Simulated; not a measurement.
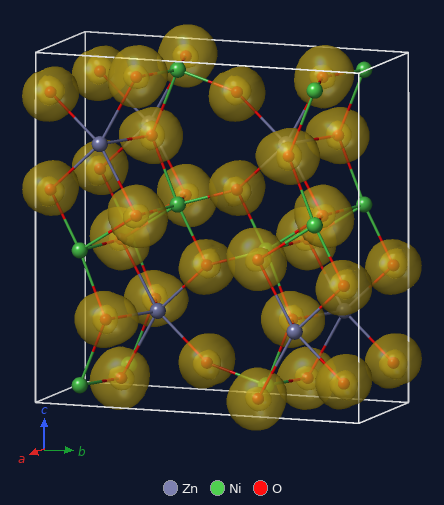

Figure. ZnNi2O5. Isosurface of the electron localisation function at 0.7 (yellow), seen slightly off an axis. Only the valence region is drawn (cores and ρ < 0.01 e/Å³ removed). Sticks mark near contacts.

Space group Cmcm; a generated structure, not necessarily the stable one; computed without spin polarisation.

The calculation used DFT PBE, scalar-relativistic, plane waves, PAW.

Core electrons are frozen (PAW), and the valence fields are smoothed inside the atomic spheres.

Q: What do the ELF domains correspond to?

A: The ELF exceeds this value in 20 regions wrapped around O (the valence shell of each), counted in one cell of 32 atoms. Any copies at cell faces, edges or corners count once. Profiles from the grid: Ni–O (1.81 Å): the ELF peaks at about 0.80 in the valence shell of O, 0.6 Å from its nucleus, and is about 0.30 at the midpoint: no localised pair shows between them. Zn–O (1.97 Å): the ELF peaks at about 0.80 in the valence shell of O, 0.6 Å from its nucleus, and is about 0.20 at the midpoint: no shared electron pair shows on this line.

Q: Does the calculation make it a metal, or give it a gap?

A: It is gapless in this calculation (a metal or semimetal); semilocal functionals without U, or without the true magnetic order, often close the gap of such compounds.

Cost: the PBE single point behind this (16 atoms in its input) needed 3.2 min of wall time on one thread of Intel Xeon 6975P-C (Granite Rapids), with a peak memory of 1.9 GiB. The command was `dft run input.yaml --threads 1 --pin off --max-ram 2560MiB --backend cpu --events-out ev --progress --plain --runs-dir out`. The host was shared, so the time is rough. The program was a development build.
